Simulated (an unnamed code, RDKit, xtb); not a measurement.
# Isomers of C5H9Cl2F, a sample narrowed down, part 2 of 2

Which of a sample of isomers of C5H9Cl2F is the most stable in the gas at 298.15 K, and what are its properties? The sample is small against all isomers, and the most stable one of this formula need not be in it.

xtb, the unnamed code and PySCF; isolated molecules.

### Step 9. Energies at the top level

Each finalist gets a single point at CCSD(T)/def2-SVP + MP2/def2-TZVPP - MP2/def2-SVP.

c258a, CCSD(T)/def2-SVP:

Input file input.yaml:

```yaml
crystal:
  periodic: [false, false, false]
  atoms:
    - symbol: C
      position_ang: [0.441486, 1.891886, 0.538452]
    - symbol: C
      position_ang: [0.489120, 0.765399, -0.498588]
    - symbol: C
      position_ang: [1.603056, -0.246740, -0.217032]
    - symbol: C
      position_ang: [-0.883392, 0.101584, -0.673234]
    - symbol: C
      position_ang: [-0.976326, -1.040806, -1.685303]
    - symbol: Cl
      position_ang: [-1.446087, -0.654930, 0.905611]
    - symbol: Cl
      position_ang: [-0.373332, -0.560352, -3.312833]
    - symbol: F
      position_ang: [-1.803133, 1.062288, -1.011797]
    - symbol: H
      position_ang: [0.277094, 1.484779, 1.556165]
    - symbol: H
      position_ang: [-0.374768, 2.605028, 0.316343]
    - symbol: H
      position_ang: [1.399113, 2.448556, 0.537783]
    - symbol: H
      position_ang: [0.671540, 1.216780, -1.499268]
    - symbol: H
      position_ang: [1.734828, -0.961098, -1.053683]
    - symbol: H
      position_ang: [1.392764, -0.817930, 0.709946]
    - symbol: H
      position_ang: [2.566774, 0.281968, -0.080226]
    - symbol: H
      position_ang: [-2.036933, -1.334952, -1.787785]
    - symbol: H
      position_ang: [-0.383801, -1.907353, -1.343646]
basis:
  gaussian:
    orbitals: def2-SVP
correlation:
  method: ccsd_t
  frozen_orbitals: {C: 1, F: 1, Cl: 5, H: 0}
```

The run is started by

```bash
dft run input.yaml --threads 4 --pin off --max-ram 7830MiB --events-out events.jsonl --progress --plain --runs-dir runs
```

Output, cut to the lines that bear on the results:

```text
Warning: RAYON_NUM_THREADS=4 ignored (pool sized by the plan → 4); use --threads N
Functional definition: HF
  name "HF"
[...]
1652 factors; integrals over basis functions are off by at most 1.2e-3 eV
[...]
mean field -32993.95558803 eV, -1212.5055037537 hartree, gradient 1.4e-6 eV, S^2 0.000000; 0 other end points of the search recorded, 0 dependent functions left out
16 core orbitals not correlated: weight in the atoms' cores, before any rotation towards them, 1.000 or more for the frozen orbitals, at most 0.000 for the correlated occupied ones
reference -32993.95558803 eV, -1212.5055037537 hartree; 25, 25 occupied and 124, 124 virtual orbitals, 1652 factors
second order -31.84993406 eV of doubles, -0.00000000 eV of singles
cycle   1  -33.11657766 eV  change    -1.3e0 eV  update   1.2e-1
[...]
cycle   8  -34.04626807 eV  change    2.6e-5 eV  update   5.2e-5
perturbative correction -0.97725781 eV, -0.0359135623 hartree
Total energy: -33028.97911391 eV, -1213.7925945900 hartree
```

It took 69 s on 4 threads of Arm Neoverse V1, shared host; peak memory 1.9 GiB.

### Step 10. c258a at MP2/def2-TZVPP

Input file input.yaml:

```yaml
crystal:
  periodic: [false, false, false]
  atoms:
    - {symbol: C, position_ang: [0.441486, 1.891886, 0.538452]}
    - {symbol: C, position_ang: [0.489120, 0.765399, -0.498588]}
    - {symbol: C, position_ang: [1.603056, -0.246740, -0.217032]}
    - {symbol: C, position_ang: [-0.883392, 0.101584, -0.673234]}
    - {symbol: C, position_ang: [-0.976326, -1.040806, -1.685303]}
    - {symbol: Cl, position_ang: [-1.446087, -0.654930, 0.905611]}
    - {symbol: Cl, position_ang: [-0.373332, -0.560352, -3.312833]}
    - {symbol: F, position_ang: [-1.803133, 1.062288, -1.011797]}
    - {symbol: H, position_ang: [0.277094, 1.484779, 1.556165]}
    - {symbol: H, position_ang: [-0.374768, 2.605028, 0.316343]}
    - {symbol: H, position_ang: [1.399113, 2.448556, 0.537783]}
    - {symbol: H, position_ang: [0.671540, 1.216780, -1.499268]}
    - {symbol: H, position_ang: [1.734828, -0.961098, -1.053683]}
    - {symbol: H, position_ang: [1.392764, -0.817930, 0.709946]}
    - {symbol: H, position_ang: [2.566774, 0.281968, -0.080226]}
    - {symbol: H, position_ang: [-2.036933, -1.334952, -1.787785]}
    - {symbol: H, position_ang: [-0.383801, -1.907353, -1.343646]}
basis:
  gaussian: {orbitals: def2-TZVPP}
magnetization: {spin_polarized: false}
correlation: {method: mp2, frozen_orbitals: {C: 1, F: 1, Cl: 5, H: 0}}
```

The run is started by

```bash
dft run input.yaml --threads 4 --pin off --max-ram 7830MiB --events-out events.jsonl --progress --plain --runs-dir runs
```

Output:

```text
Warning: RAYON_NUM_THREADS=4 ignored (pool sized by the plan → 4); use --threads N
[... 2 set-up lines as earlier in the session ...]
  exchange = exact_x
  correlation = 0
2355 factors; integrals over basis functions are off by at most 1.1e-3 eV
mean field evaluation 1: about -33006.4812 eV, gradient 4.2e1 eV
mean field evaluation 2: about -33006.8871 eV, gradient 4.2e1 eV
mean field evaluation 4: about -33011.6048 eV, gradient 5.5e0 eV
mean field evaluation 8: about -33011.7042 eV, gradient 4.0e-1 eV
mean field evaluation 16: about -33011.7050 eV, gradient 2.1e-6 eV
mean field -33011.70495946 eV, -1213.1577811227 hartree, gradient 2.1e-6 eV, S^2 0.000000; 0 other end points of the search recorded, 0 dependent functions left out
16 core orbitals not correlated: weight in the atoms' cores, before any rotation towards them, 1.000 or more for the frozen orbitals, at most 0.000 for the correlated occupied ones
reference -33011.70495946 eV, -1213.1577811227 hartree; 25, 25 occupied and 355, 355 virtual orbitals, 2355 factors
second order -40.81421838 eV of doubles, -0.00000000 eV of singles
Total energy: -33052.51917784 eV, -1214.6576759834 hartree
```

It took 15 s on 4 threads of Arm Neoverse V1, shared host; peak memory 1.8 GiB.

### Step 11. c971a at CCSD(T)/def2-SVP

Input file input.yaml:

```yaml
crystal:
  periodic: [false, false, false]
  atoms:
    - {symbol: C, position_ang: [1.125148, -0.101341, 1.299463]}
    - {symbol: C, position_ang: [0.995473, -0.338226, -0.204044]}
    - {symbol: C, position_ang: [-0.331940, 0.085040, -0.851167]}
    - {symbol: C, position_ang: [-0.334289, -0.131804, -2.359917]}
    - {symbol: C, position_ang: [-0.754598, 1.520721, -0.484828]}
    - {symbol: Cl, position_ang: [-1.675638, -0.957786, -0.129172]}
    - {symbol: Cl, position_ang: [0.550694, 2.699361, -0.942888]}
    - {symbol: F, position_ang: [-1.898717, 1.872331, -1.131500]}
    - {symbol: H, position_ang: [0.284503, -0.570542, 1.848447]}
    - {symbol: H, position_ang: [1.148913, 0.979559, 1.545469]}
    - {symbol: H, position_ang: [2.067819, -0.542101, 1.678624]}
    - {symbol: H, position_ang: [1.126555, -1.415357, -0.436022]}
    - {symbol: H, position_ang: [1.800885, 0.202491, -0.744952]}
    - {symbol: H, position_ang: [0.428202, 0.524398, -2.825941]}
    - {symbol: H, position_ang: [-0.092272, -1.185712, -2.592641]}
    - {symbol: H, position_ang: [-1.322907, 0.114561, -2.787904]}
    - {symbol: H, position_ang: [-0.904275, 1.637566, 0.606242]}
basis:
  gaussian: {orbitals: def2-SVP}
magnetization: {spin_polarized: false, initial_magnetization: 0}
correlation: {method: ccsd_t, frozen_orbitals: {C: 1, F: 1, Cl: 5, H: 0}}
```

The run is started by

```bash
dft run input.yaml --threads 4 --pin off --max-ram 7830MiB --events-out events.jsonl --progress --plain --runs-dir runs
```

Output, cut to the lines that bear on the results:

```text
Warning: RAYON_NUM_THREADS=4 ignored (pool sized by the plan → 4); use --threads N
[... 2 set-up lines as earlier in the session ...]
[...]
1654 factors; integrals over basis functions are off by at most 1.3e-3 eV
[...]
mean field -32993.90780116 eV, -1212.5037476187 hartree, gradient 1.6e-6 eV, S^2 0.000000; 0 other end points of the search recorded, 0 dependent functions left out
16 core orbitals not correlated: weight in the atoms' cores, before any rotation towards them, 1.000 or more for the frozen orbitals, at most 0.000 for the correlated occupied ones
reference -32993.90780116 eV, -1212.5037476187 hartree; 25, 25 occupied and 124, 124 virtual orbitals, 1654 factors
second order -31.88147768 eV of doubles, -0.00000000 eV of singles
cycle   1  -33.12746263 eV  change    -1.2e0 eV  update   1.2e-1
[...]
cycle   8  -34.06234652 eV  change    2.0e-5 eV  update   4.7e-5
perturbative correction -0.98268206 eV, -0.0361128995 hartree
Total energy: -33028.95282974 eV, -1213.7916286645 hartree
```

It took 68 s on 4 threads of Arm Neoverse V1, shared host; peak memory 1.9 GiB.

### Step 12. Free energies and the winner

Energies in kcal/mol from c258a; G adds the thermal terms to the CCSD(T)/def2-SVP + MP2/def2-TZVPP - MP2/def2-SVP energy. The columns left of the relaxed level are at the tight-binding geometries.

```csv
label,SMILES,spin,GFN2-xTB,HF/STO-3G,r2SCAN-D4/def2-SVP,PBE-D3(BJ)/def2-SVP,HF/def2-SVP,MP2/def2-SVP,CCSD(T)/def2-SVP + MP2/def2-TZVPP - MP2/def2-SVP,G,share at equilibrium,T1
c258a,CC(C)[C@](F)(Cl)CCl,singlet,0.0,0.0,0.0,0.0,0.0,0.0,0.0,0.0,42.0 %,0.009
c714a,C[C@@H](F)[C@@H](Cl)CCCl,singlet,-0.7,0.6,2.0,1.8,-3.4,2.6,0.5,0.2,31.3 %,0.009
c460b,CC(C)(Cl)C[C@H](F)Cl,singlet,-2.8,-0.3,1.2,0.9,-0.1,1.2,0.5,0.5,19.4 %,0.009
c971a,CC[C@@](C)(Cl)[C@H](F)Cl,singlet,-0.6,1.0,0.6,0.8,1.1,0.4,0.9,1.1,6.8 %,0.009
c148a,CC[C@](C)(F)C(Cl)Cl,singlet,1.5,6.8,3.7,3.7,3.5,3.5,2.8,2.6,0.6 %,0.009
```

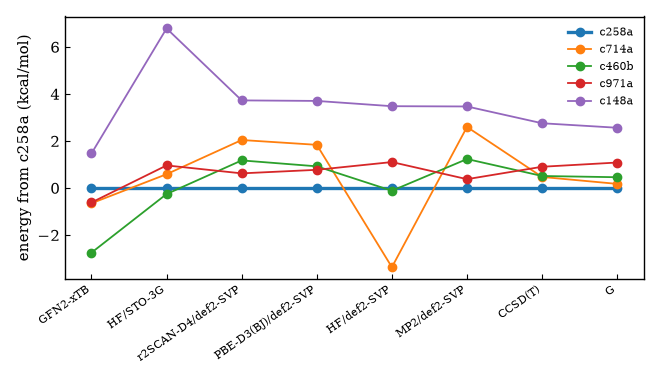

The finalists at each level, measured from c258a.

Lowest found: c258a, `CC(C)[C@](F)(Cl)CCl`, a singlet. Bond lengths: C1–C2 1.532 Å, C2–C3 1.531 Å, C2–C4 1.535 Å, C4–C5 1.529 Å, C4–Cl6 1.839 Å, C5–Cl7 1.801 Å, C4–F8 1.372 Å, C1–H9 1.108 Å, C1–H10 1.106 Å, C1–H11 1.108 Å, C2–H12 1.113 Å, C3–H13 1.108 Å, C3–H14 1.109 Å, C3–H15 1.108 Å, C5–H16 1.105 Å, C5–H17 1.104 Å. Some angles: C1–C2–C3 112.6°, C1–C2–C4 111.6°, C3–C2–C4 112.7°, C2–C4–C5 116.9°, C2–C4–Cl6 110.7°, C2–C4–F8 108.9°, C5–C4–Cl6 104.0°, C5–C4–F8 108.6°, Cl6–C4–F8 107.1°, C4–C5–Cl7 112.2°.

```xyz
17

C     0.4415    1.8919    0.5385
C     0.4891    0.7654   -0.4986
C     1.6031   -0.2467   -0.2170
C    -0.8834    0.1016   -0.6732
C    -0.9763   -1.0408   -1.6853
Cl   -1.4461   -0.6549    0.9056
Cl   -0.3733   -0.5604   -3.3128
F    -1.8031    1.0623   -1.0118
H     0.2771    1.4848    1.5562
H    -0.3748    2.6050    0.3163
H     1.3991    2.4486    0.5378
H     0.6715    1.2168   -1.4993
H     1.7348   -0.9611   -1.0537
H     1.3928   -0.8179    0.7099
H     2.5668    0.2820   -0.0802
H    -2.0369   -1.3350   -1.7878
H    -0.3838   -1.9074   -1.3436
```

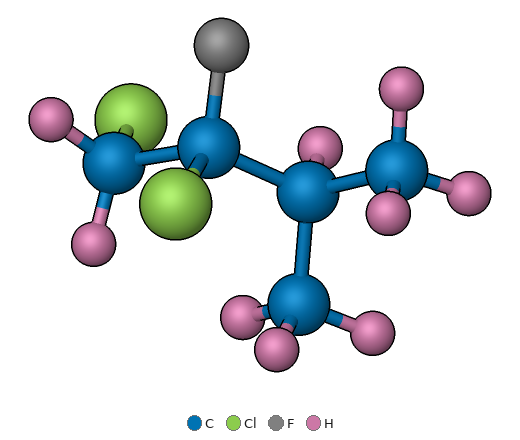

The lowest structure found, seen from a chosen angle (carbon blue, chlorine green, fluorine grey, hydrogen pink).

### Step 13. Outcome

This closing draws on all 2 parts.

| quantity | value |
| --- | --- |
| lowest structure found | CC(C)[C@](F)(Cl)CCl, singlet |
| next finalist | C[C@@H](F)[C@@H](Cl)CCCl, singlet, 0.2 kcal/mol higher in G |
| share at equilibrium, among the finalists | 42.0 % |
| funnel | 28 starts, 28 minima at GFN2-xTB, 17 screening runs, 6 relaxed, 5 ranked |

**Reading.** The lowest structure found is `CC(C)[C@](F)(Cl)CCl`. Its margin of 0.2 kcal/mol is inside the likely error of CCSD(T)/def2-SVP + MP2/def2-TZVPP - MP2/def2-SVP with harmonic terms (about 1.5 kcal/mol), so the order of the first two is not settled. r2SCAN-D4/def2-SVP, PBE-D3(BJ)/def2-SVP and MP2/def2-SVP already put its bonding pattern lowest among the structures in one piece; GFN2-xTB favours the singlet CC(C)(Cl)C[C@H](F)Cl; HF/STO-3G favours the singlet CC(C)(Cl)C[C@H](F)Cl (c460a, not a finalist); HF/def2-SVP favours the singlet C[C@@H](F)[C@@H](Cl)CCCl. 14 minima inside the window were never screened. Lowest found is not proven lowest: the search is finite, and each finalist counts with one conformer. Only 7 drawn patterns were tried, so whole families of isomers are missing, and the result ranks this sample alone.
